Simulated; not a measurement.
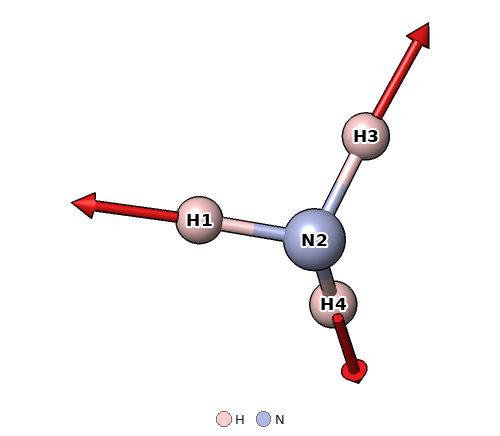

The arrows show one normal mode. Harmonic vibrations computed with RKS PBE0-D4/def2-TZVP at a stationary point of the same level.

What kind of motion is it?

Answer. Mostly in-phase stretching of 3 N–H bonds.

At what wavenumber does it lie?

Answer. 3502 cm⁻¹; it is mode 4 of 6 counted from the lowest.

Run time: the PBE0-D4/def2-TZVP vibrational analysis behind this (4 atoms in its input) took 6.5 s of wall time on 8 threads of Intel Xeon at 2.5 GHz. The host was shared, and the program was a development build.
